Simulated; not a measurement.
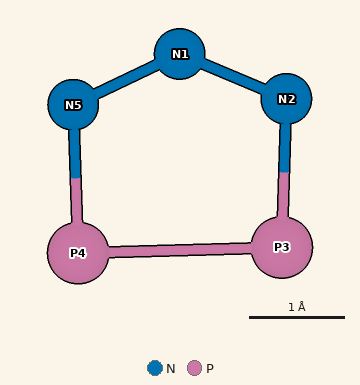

*The starting structure (ball-and-stick view, seen at a tilt; atoms are numbered from 1 in the order of the input).*

# Geometry relaxation of P2N3 (charge −1)

P2N3, charge −1, computed with RKS PBE-D4/def2-SVPD.

The geometry comes from this level: GFN2-xTB. Figures and captions count atoms from 1; the log counts them from 0 in places.

Input:
```yaml
crystal:
  periodic: [false, false, false]
  atoms:
    - { symbol: "N", position_ang: [-0.07312, -1.41863, -0.27698] }
    - { symbol: "N", position_ang: [1.07815, -0.9488, -0.19743] }
    - { symbol: P, position_ang: [1.1108, 0.67527, 0.12054] }
    - { symbol: P, position_ang: [-1.03675, 0.77647, 0.16322] }
    - { symbol: "N", position_ang: [-1.16954, -0.84288, -0.15278] }
total_charge: -1
basis:
  gaussian: { orbitals: def2-SVPD }
hamiltonian:
  xc: pbe
  dispersion: d4
relax:
  f_tol: 0.03
  max_steps: 200
```

Command:
```bash
dft run input.yaml --threads 4 --pin off --max-ram 10240MiB --backend cpu --events-out ev --progress --plain --runs-dir out
```

The program's output:
```
The last accepted step is kept in [file] (removed where the run ends without a failure and the disk answers)
Engine: dft, aarch64-unknown-linux-gnu
Functional definition: PBE
  parameter kappa = 0.804
  parameter beta = 0.06672455060314922
  exchange = pbe_x(kappa = kappa, mu = beta*pi^2/3)
  correlation = pbe_c(beta = beta)
991 factors; their error is unknown
mean field evaluation 1: about -23024.1332 eV, gradient 2.8e1 eV
mean field evaluation 2: about -23018.1949 eV, gradient 5.7e1 eV
mean field evaluation 4: about -23025.6013 eV, gradient 8.2e0 eV
mean field evaluation 8: about -23025.6853 eV, gradient 2.9e-1 eV
mean field evaluation 16: about -23025.6855 eV, gradient 1.2e-4 eV
mean field -23025.68548880 eV, -846.1783343431 hartree, gradient 2.6e-5 eV, S^2 0.000000; 0 other end points of the search recorded, 0 dependent functions left out
the calculation of the forces begins
reference -23025.68552287 eV, -846.1783355951 hartree; 26, 26 occupied and 82, 82 virtual orbitals, 991 factors
relax step   1: F+E_penalty+E_count = -23025.90938467 eV  Δ(F+E_penalty+E_count) = +0.000e0 eV  max|allowed force component| = 6.962e0 eV/Å  Δτ_max = 0.0000 Å  (30 SCF iters, accepted)
these checks for a lower state are left out or cut short: starts, cluster_reference, orbital_swaps, neighbouring_geometries, increment
991 factors; their error is unknown
mean field -23026.23097362 eV, -846.1983805407 hartree, gradient 1.6e-5 eV, S^2 0.000000; 0 other end points of the search recorded, 0 dependent functions left out
the calculation of the forces begins
reference -23026.23100881 eV, -846.1983818337 hartree; 26, 26 occupied and 82, 82 virtual orbitals, 991 factors
relax step   2: F+E_penalty+E_count = -23026.45510054 eV  Δ(F+E_penalty+E_count) = -5.457e-1 eV  max|allowed force component| = 2.680e0 eV/Å  Δτ_max = 0.0715 Å  (32 SCF iters, accepted)
these checks for a lower state are left out or cut short: starts, cluster_reference, orbital_swaps, neighbouring_geometries, increment
991 factors; their error is unknown
mean field evaluation 32: about -23026.3375 eV, gradient 1.3e-5 eV
mean field -23026.33753749 eV, -846.2022966907 hartree, gradient 1.3e-5 eV, S^2 0.000000; 0 other end points of the search recorded, 0 dependent functions left out
the calculation of the forces begins
reference -23026.33757305 eV, -846.2022979976 hartree; 26, 26 occupied and 82, 82 virtual orbitals, 991 factors
relax step   3: F+E_penalty+E_count = -23026.56159795 eV  Δ(F+E_penalty+E_count) = -1.065e-1 eV  max|allowed force component| = 3.040e-1 eV/Å  Δτ_max = 0.0548 Å  (33 SCF iters, accepted)
these checks for a lower state are left out or cut short: starts, cluster_reference, orbital_swaps, neighbouring_geometries, increment
991 factors; their error is unknown
mean field -23026.34054885 eV, -846.2024073561 hartree, gradient 2.4e-5 eV, S^2 0.000000; 0 other end points of the search recorded, 0 dependent functions left out
the calculation of the forces begins
reference -23026.34058456 eV, -846.2024086684 hartree; 26, 26 occupied and 82, 82 virtual orbitals, 991 factors
relax step   4: F+E_penalty+E_count = -23026.56443590 eV  Δ(F+E_penalty+E_count) = -2.838e-3 eV  max|allowed force component| = 6.403e-2 eV/Å  Δτ_max = 0.0080 Å  (33 SCF iters, accepted)
these checks for a lower state are left out or cut short: starts, cluster_reference, orbital_swaps, neighbouring_geometries, increment
991 factors; their error is unknown
mean field -23026.34067826 eV, -846.2024121117 hartree, gradient 2.5e-5 eV, S^2 0.000000; 0 other end points of the search recorded, 0 dependent functions left out
the calculation of the forces begins
reference -23026.34071396 eV, -846.2024134235 hartree; 26, 26 occupied and 82, 82 virtual orbitals, 991 factors
relax step   5: F+E_penalty+E_count = -23026.56458534 eV  Δ(F+E_penalty+E_count) = -1.494e-4 eV  max|allowed force component| = 1.827e-2 eV/Å  Δτ_max = 0.0016 Å  (34 SCF iters, accepted)
991 factors; their error is unknown
mean field evaluation 64: about -23026.3407 eV, gradient 6.2e-3 eV
```

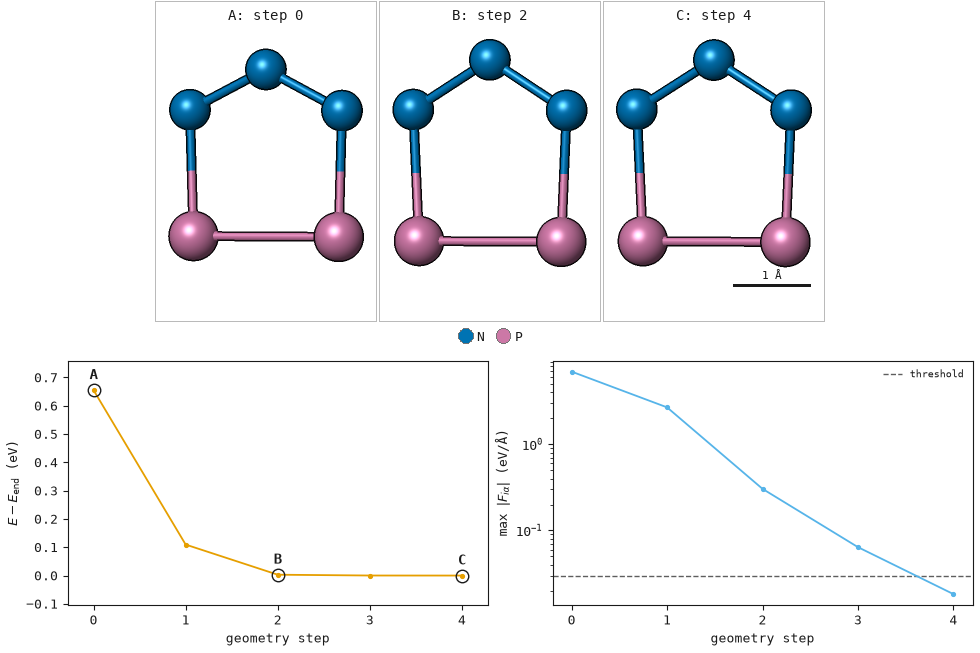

*Frames of the relaxation (ball-and-stick view, seen at a tilt) above the curves, on which the letters mark them (the first geometry is step 0 here and step 1 in the log).*

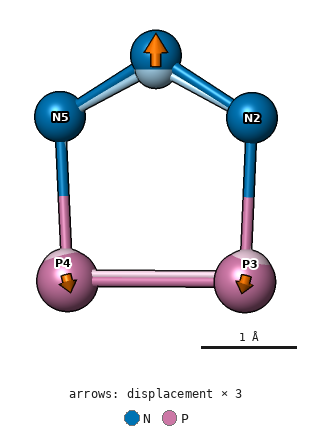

*Start (faint) and end (solid) with the displacements as orange arrows, magnified 3 times (ball-and-stick view, seen at a tilt). The two geometries are laid on each other by the best rigid fit.*

The largest move after the best rigid fit is that of N1, 0.12 Å. Largest moves by element: N 0.12 Å, P 0.07 Å. Distances before and after: N2–P3 1.655 → 1.730 Å, N1–N5 1.245 → 1.315 Å, N1–N2 1.246 → 1.315 Å, P3–P4 2.150 → 2.110 Å. Among the angles that change: N2–N1–N5 129.3° → 120.6°, N1–N5–P4 113.6° → 116.8°. The energy falls by 0.655 eV in 4 geometry steps. Largest force component: 7 eV/Å at the start, 0.018 eV/Å at the end. (Atoms are counted from 1 in the order of the input.)

```
mean field -23026.34067826 eV, -846.2024121117 hartree, gradient 2.5e-5 eV, S^2 0.000000; 1 other end points of the search recorded, 0 dependent functions left out
the calculation of the forces begins
reference -23026.34071396 eV, -846.2024134235 hartree; 26, 26 occupied and 82, 82 virtual orbitals, 991 factors
Total energy: -23026.56462104 eV, -846.2106418570 hartree
Atom 0 at    -0.078802    -1.539548    -0.300842 Å, force     0.000849     0.013436     0.004088 eV/Å
Atom 1 at     1.094445    -0.955300    -0.198718 Å, force    -0.001366    -0.013181    -0.003680 eV/Å
Atom 2 at     1.094193     0.742163     0.133774 Å, force    -0.017586     0.007319     0.002010 eV/Å
Atom 3 at    -1.013483     0.841691     0.175719 Å, force     0.018273     0.005520     0.001048 eV/Å
Atom 4 at    -1.186813    -0.847577    -0.153364 Å, force    -0.000170    -0.013094    -0.003466 eV/Å
Dipole moment:     0.019598     0.383487     0.074906 e Å
```

Trajectory as extended XYZ (Å, eV, eV/Å), 5 frames, from step=1 to step=5:
```
5
Properties=species:S:1:pos:R:3:forces:R:3 step=1 energy=-23025.90938
N    -0.0731   -1.4186   -0.2770   -0.2852  -6.9625  -1.3628
N     1.0781   -0.9488   -0.1974    2.5384   0.3525   0.0435
P     1.1108    0.6753    0.1205   -0.0809   2.9979   0.5877
P    -1.0368    0.7765    0.1632    0.3823   2.9883   0.5808
N    -1.1695   -0.8429   -0.1528   -2.5546   0.6238   0.1509
5
Properties=species:S:1:pos:R:3:forces:R:3 step=2 energy=-23026.45510
N    -0.0764   -1.4887   -0.2909   -0.1161  -2.6804  -0.5227
N     1.0900   -0.9506   -0.1978    0.7227   0.0922   0.0096
P     1.0993    0.7118    0.1278   -0.0145   1.2135   0.2381
P    -1.0218    0.8121    0.1700    0.1406   1.2054   0.2351
N    -1.1815   -0.8433   -0.1526   -0.7326   0.1693   0.0400
5
Properties=species:S:1:pos:R:3:forces:R:3 step=3 energy=-23026.56160
N    -0.0791   -1.5424   -0.3012    0.0158   0.0714   0.0107
N     1.0879   -0.9512   -0.1980    0.2845  -0.1360  -0.0281
P     1.0915    0.7402    0.1334    0.0870   0.0752   0.0139
P    -1.0108    0.8392    0.1753   -0.0833   0.0886   0.0170
N    -1.1799   -0.8443   -0.1530   -0.3040  -0.0993  -0.0135
5
Properties=species:S:1:pos:R:3:forces:R:3 step=4 energy=-23026.56444
N    -0.0788   -1.5398   -0.3006    0.0009   0.0287   0.0018
N     1.0949   -0.9551   -0.1989   -0.0218  -0.0164  -0.0002
P     1.0957    0.7419    0.1338   -0.0633   0.0065   0.0011
P    -1.0151    0.8416    0.1758    0.0640  -0.0005  -0.0014
N    -1.1872   -0.8473   -0.1535    0.0202  -0.0184  -0.0013
5
Properties=species:S:1:pos:R:3:forces:R:3 step=5 energy=-23026.56459
N    -0.0788   -1.5395   -0.3008    0.0008   0.0134   0.0041
N     1.0944   -0.9553   -0.1987   -0.0014  -0.0132  -0.0037
P     1.0942    0.7422    0.1338   -0.0176   0.0073   0.0020
P    -1.0135    0.8417    0.1757    0.0183   0.0055   0.0010
N    -1.1868   -0.8476   -0.1534   -0.0002  -0.0131  -0.0035
```

Summary:

- outcome: converged
- total energy: −23026.5646 eV
- mean-field energy: −23026.3407 eV
- SCF solution under orbital rotations: stable
- largest force (length of the vector) at the end: 0.019 eV/Å
- hardware: 4 threads of Arm Neoverse N1, 98 GiB of memory available, shared host
- wall time: 8.8 s (CPU time 32 s)
- peak memory: 0.2 GiB
